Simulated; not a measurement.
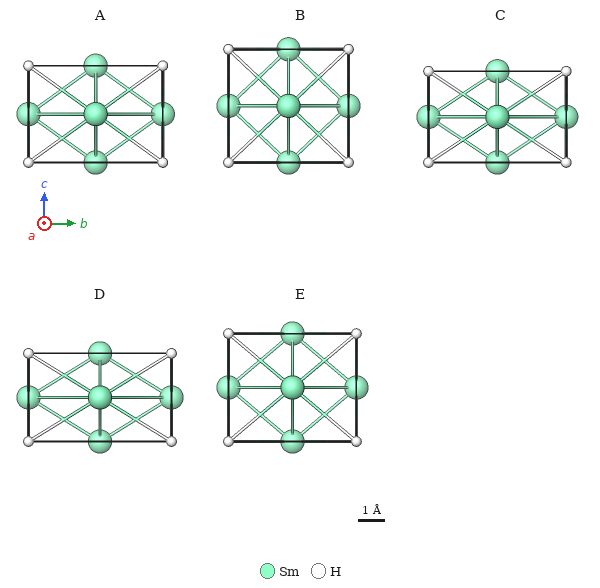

5 geometries from one relaxation of crystalline Sm₃H (a generated structure, set up in P4/mmm), in shuffled order. The picture is a ball-and-stick view of the cell of the calculation, seen along the a axis.

All numbers below come from DFT PBE, scalar-relativistic, plane waves, PAW; 4f electrons in the core of a trivalent norm-conserving potential. Settings: plane-wave cutoff 690 eV; k-point mesh 10 × 10 × 10; occupations gaussian; smearing width 0.1 eV; no spin polarisation; cell and atoms relaxed; force threshold 0.01 eV/Å; at most 80 steps.

Order the frames from highest to lowest energy.

B, E, A, C, D. They are steps 0, 4, 6, 7, 14, at +180 meV per atom, +146 meV per atom, +85.0 meV per atom, +31.2 meV per atom relative to the last. The atoms keep their places relative to the cell (all moves are under 0.005 Å). Cell: a = b 4.719 → 5.624 Å (+19.2 %), c 4.452 → 3.466 Å (−22.2 %). Volume +10.5 %. Near-neighbour distances that change, for instance: Sm–Sm 4.452 → 3.466 Å, Sm–Sm 3.337 → 3.977 Å, H–Sm 3.337 → 3.977 Å, Sm–Sm 3.244 → 3.303 Å. The space group stays P4/mmm (No. 123). After 12 accepted moves (14 points after the start) the energy has fallen by 180 meV per atom. All forces vanish by symmetry, so only the cell relaxes. Pressure: 3.05 GPa at the start and 0.00 GPa at the end. The SCF was repeated twice at an unchanged geometry on a basis and grid sized afresh for the cell, which shifted the energy by 14.0 meV per atom at most.

The PBE cell relaxation behind this (4 atoms in its input) took 9.5 min of wall time on one thread of Arm Neoverse V1, with a peak memory of 0.73 GiB. The command was `dft run input.yaml --threads 1 --pin off --max-ram 2560MiB --backend cpu --events-out ev --progress --plain --runs-dir out`. The host was shared, and the program was a development build.
